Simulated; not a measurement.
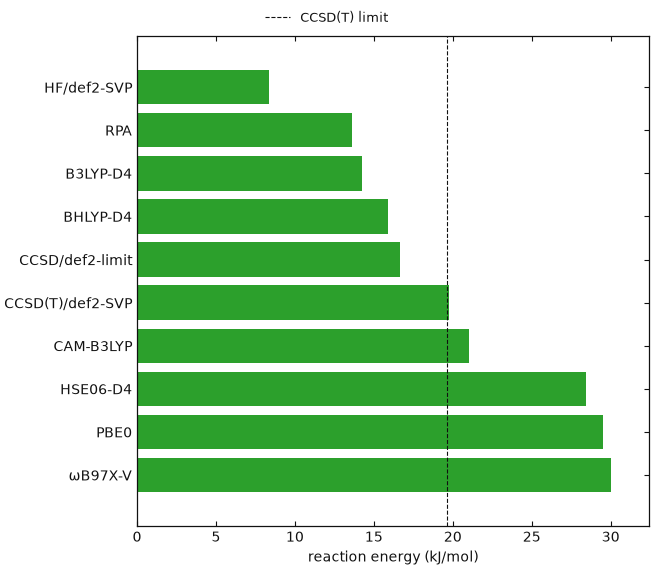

Electronic reaction energy of C₃H₈Si (CC1C[SiH2]1) → C₃H₈Si (CC[Si]C) [singlet] (SMILES in brackets) at several levels (functionals in def2-TZVPP unless a basis is named), isolated molecules at PBE0-D4 triple-zeta geometries, minima by their frequencies, no zero-point or thermal terms. The line is frozen-core CCSD(T) at the basis limit (MP2 extrapolated from triple and quadruple zeta, plus CCSD(T) less MP2 in a smaller set). RPA holds a correlation term that converges slowly with the basis, so part of the distance to the limit is basis error. No dispersion term is added to CAM-B3LYP and PBE0. The distance of HF/def2-SVP and CCSD(T)/def2-SVP to the limit includes basis error.

> Which level comes closest to the line (CCSD(T) limit), and which misses most?

Closest CCSD(T)/def2-SVP (19.7 kJ/mol), against 19.7 kJ/mol; farthest HF/def2-SVP (8.4 kJ/mol).

> Give the values.

```csv
level,kJ/mol,less CCSD(T) limit
HF/def2-SVP,8.4,−11.3
RPA,13.6,−6.0
B3LYP-D4,14.2,−5.4
BHLYP-D4,15.9,−3.7
CCSD/def2-limit,16.6,−3.0
CCSD(T)/def2-SVP,19.7,0.1
CAM-B3LYP,21.0,1.3
HSE06-D4,28.4,8.8
PBE0,29.5,9.9
ωB97X-V,30.0,10.4
CCSD(T) limit,19.7,0.0
```

Caveats: one conformer of each flexible molecule.
